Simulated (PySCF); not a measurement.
C2H6OSSi (SMILES CC(=O)[SiH2]S)

```tsv
atom	x (Å)	y (Å)	z (Å)
C	-1.6054	-0.2444	-0.2686
C	-0.2548	-0.4405	0.3583
O	-0.0899	-1.1576	1.3205
Si	1.2914	0.4921	-0.3904
S	2.9230	-0.3303	0.6958
H	-1.8494	0.8292	-0.3177
H	-1.5809	-0.6119	-1.3079
H	-2.3749	-0.7842	0.3007
H	1.3683	0.2443	-1.8615
H	1.0879	1.9595	-0.1865
H	1.9994	-0.9916	1.4539
```

Geometry: PBE0-D3(BJ)/def2-SVP.

The calculation used PySCF 2.14.0, PBE0/pcSseg-1, SCF density, gas phase, non-relativistic.

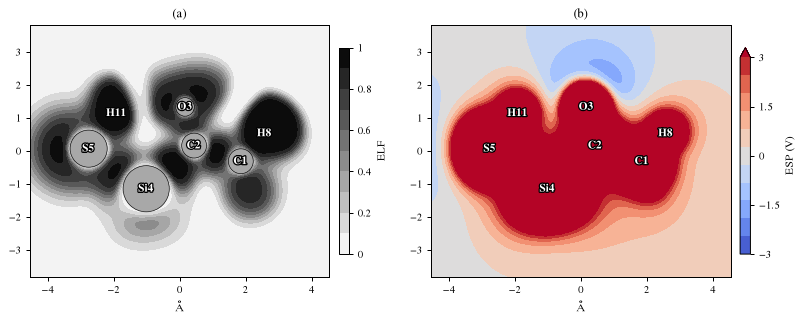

Figure 1. (a) electron localisation function; (b) molecular electrostatic potential on the plane of atoms C2, Si4 and S5. Grey discs cover the atomic cores in the ELF map.

Interpret the plot.

Answer. The plane passes through C, O, Si, S and H nuclei. C–O (1.21 Å): the ELF peaks at about 0.85 between the atoms (a short, multiple covalent bond). C–C (1.50 Å): the ELF peaks at about 0.95 between the atoms, as expected for localised, covalent bonding. C–Si (1.95 Å): the ELF peaks at about 1 between the atoms: a shared electron pair. Si–S (2.13 Å): the ELF peaks at about 0.90 between the atoms: a covalent bond. C–H (1.10 Å): the ELF climbs to about 1 towards the hydrogen, as it does in any bond to H (a covalent bond by its length). The ELF also peaks beside S5 and O3, away from the bonds: lone-pair regions. In this plane, outside the dense part of the molecule, the potential is most negative (−1.6 V) near O3.

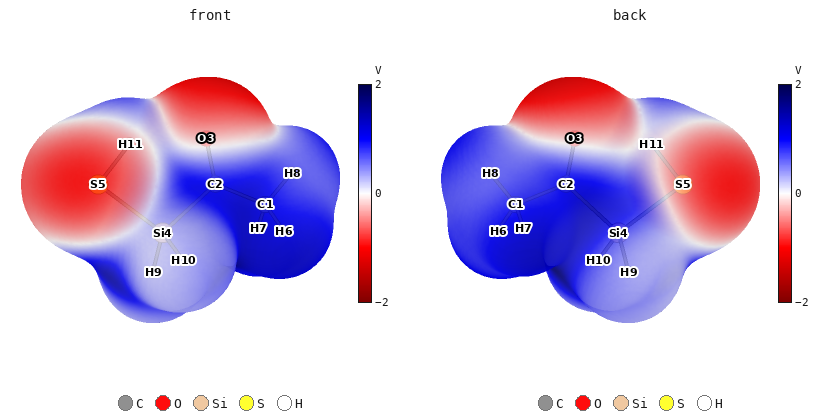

Figure 2. The electrostatic potential painted on the density surface at 0.002 e/bohr³, seen from the front and from behind; red is negative and blue positive.

Which sites attract a positive test charge, and which a negative one?

Answer. A positive charge is drawn to the negative regions and a negative charge to the positive ones. The most negative region (about −1.3 V) lies over O3, the most positive (about +1.7 V) over Si4. O3 is a likely acceptor of a hydrogen bond.

Time and hardware: the PBE0/pcSseg-1 NMR shielding run behind this (11 atoms in its input) took 23 s (wall time) on one thread of Arm Neoverse N1, with a peak memory of 0.66 GiB. The host was shared, so the time is rough.
